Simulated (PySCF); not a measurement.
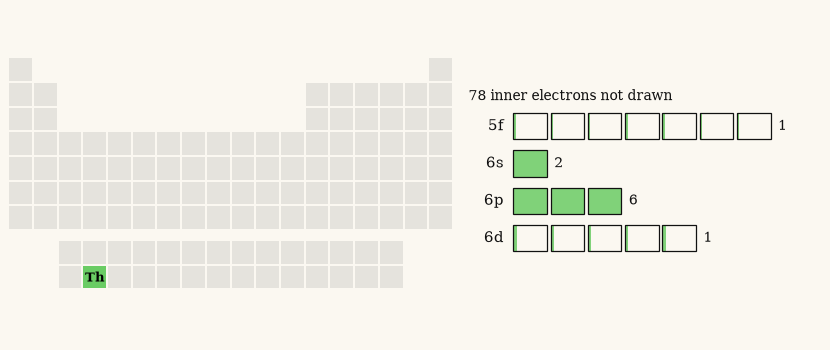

Fig. 1: Left, the place of thorium in the periodic table; right, the outer shells of the nominal configuration: a box for each of the 2l + 1 orbitals, shaded by the share of the shell that is filled, with the electron count at the right.

**Atomic calculation for Th²⁺**

Th²⁺, configuration 1s2 2s2 2p6 3s2 3p6 3d10 4s2 4p6 4d10 4f14 5s2 5p6 5d10 5f1 6s2 6p6 6d1, multiplicity 3. Computed at this level: unrestricted HF, ANO-RCC-VTZP, spin-free X2C-1e, Gaussian nucleus (PySCF).

Key numbers:

- outcome: converged
- total energy: −26446.3720 hartree
- ⟨S²⟩: 2.007
- ⟨L²⟩: 16.60
- SCF iterations: 14
- hardware: 1 CPU thread, shared host
- CPU time: 29 s (integrals apart)

Remarks:

Radii and densities are those of the two-component orbitals, without the picture-change correction, so the innermost s shells come out slightly too small (about 1 % for 1s near Z = 40, more for heavier atoms). ⟨L²⟩ departs from that of the intended term, so the determinant mixes terms. Caveats: unstable response matrix: no polarizability.

Input:
```python
from pyscf import gto, scf, dft, mp, cc
import basis_set_exchange as bse
mol = gto.M(atom="Th 0 0 0", charge=2, spin=2, symmetry="D2h",
            basis=gto.basis.parse(bse.get_basis("ANO-RCC-VTZP", elements=["Th"], fmt="nwchem")),
            nucmod="G")
mf = scf.UHF(mol).sfx2c1e()
mf.irrep_nelec = {'Ag': (13, 12), 'B1g': (3, 3), 'B2g': (3, 3), 'B3g': (3, 3), 'Au': (1, 1), 'B1u': (7, 7), 'B2u': (8, 7), 'B3u': (7, 7)}
mf.kernel()
```

The script is an equivalent of what the driver set up; the driver started from orbitals of its own, so the log can be shorter than this script's would be, and it computed the properties (radii, ⟨L²⟩, response) afterwards. It held the occupations shell by shell, which the script's counts by irreducible representation don't always enforce.

The program's output (extracts):
```
damping factor = 0
level_shift factor = 0
DIIS = <class 'pyscf.scf.diis.CDIIS'>
diis_start_cycle = 1
diis_space = 10
diis_damp = 0
SCF conv_tol = 1e-09
SCF conv_tol_grad = None
number electrons alpha = 45  beta = 43
cycle= 1 E= -26446.3678196592  delta_E= -0.00493  |g|= 0.0257  |ddm|= 0.0724
cycle= 2 E= -26446.3685848452  delta_E= -0.000765  |g|= 0.012  |ddm|= 0.0402
cycle= 3 E= -26446.3691368212  delta_E= -0.000552  |g|= 0.00695  |ddm|= 0.0529
cycle= 4 E= -26446.3695141515  delta_E= -0.000377  |g|= 0.00642  |ddm|= 0.044
cycle= 5 E= -26446.3699456991  delta_E= -0.000432  |g|= 0.00598  |ddm|= 0.0537
cycle= 6 E= -26446.3716764596  delta_E= -0.00173  |g|= 0.00745  |ddm|= 0.31
cycle= 7 E= -26446.3716356542  delta_E= 4.08e-05  |g|= 0.00624  |ddm|= 0.0159
cycle= 8 E= -26446.3719509369  delta_E= -0.000315  |g|= 0.0107  |ddm|= 0.187
cycle= 9 E= -26446.372015331  delta_E= -6.44e-05  |g|= 0.0057  |ddm|= 0.00714
cycle= 10 E= -26446.3720436809  delta_E= -2.83e-05  |g|= 0.00209  |ddm|= 0.0244
cycle= 11 E= -26446.3720471347  delta_E= -3.45e-06  |g|= 0.000333  |ddm|= 0.00409
cycle= 12 E= -26446.3720472204  delta_E= -8.57e-08  |g|= 4.31e-05  |ddm|= 0.000742
cycle= 13 E= -26446.3720472224  delta_E= -1.94e-09  |g|= 9.83e-06  |ddm|= 0.000279
cycle= 14 E= -26446.3720472224  delta_E= -5.09e-11  |g|= 2.97e-07  |ddm|= 1.58e-05
converged SCF energy = -26446.3720472224  <S^2> = 2.0069081  2S+1 = 3.0046019
```

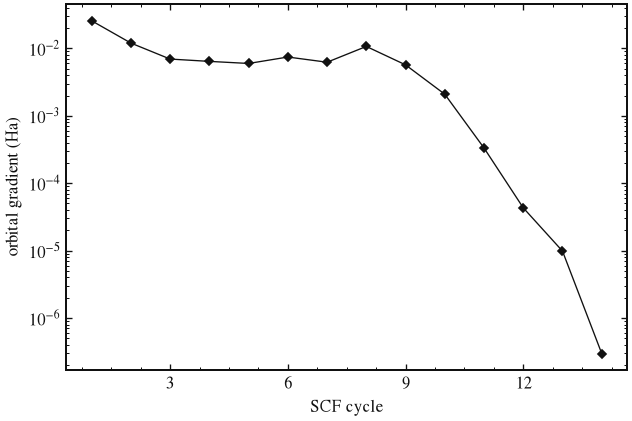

Fig. 2: Convergence: orbital gradient against the SCF cycle. The residual falls almost steadily, with no more than small rises or pauses. It goes from 0.026 to 3.0×10⁻⁷ in 14 steps.

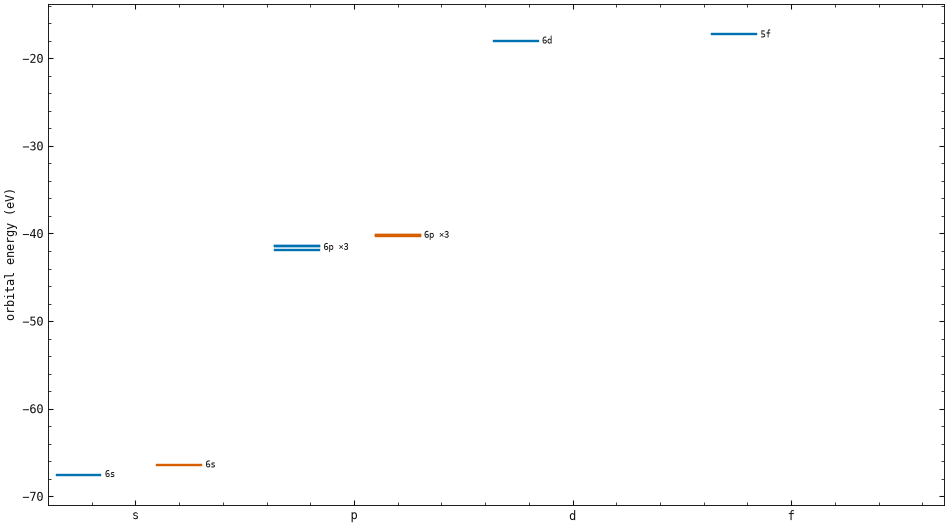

Fig. 3: Orbital energies of the mean field, from the top down to −67.5 eV, by angular momentum, α spin at the left of each column and β at the right; ×n counts the orbitals under one label. The highest filled orbital is 5f α at −17.3 eV, the lowest empty one s α at −10.8 eV.

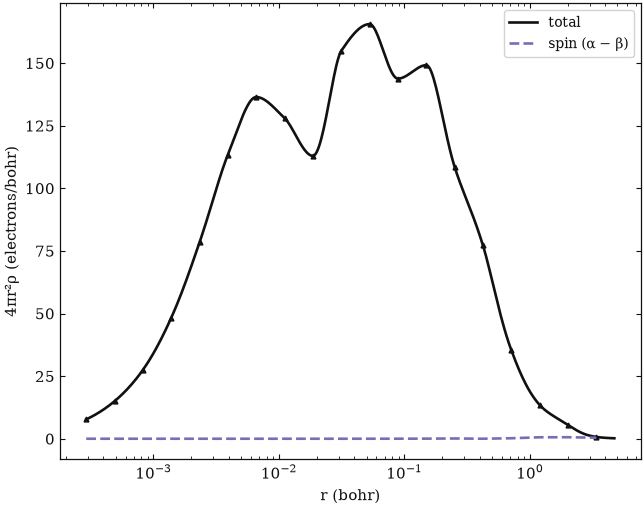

Fig. 4: Spherically averaged radial density 4πr²ρ of the mean field and its spin part; markers are the stored points, which are sparse, and the line is a monotone interpolation between them. The largest stored value is 166 electrons/bohr at r = 0.053 bohr. Root-mean-square radii of the shells: 5p 0.831, 5d 0.993, 6s 1.66, 6p 1.99, 5f 2.60, 6d 3.26 bohr.
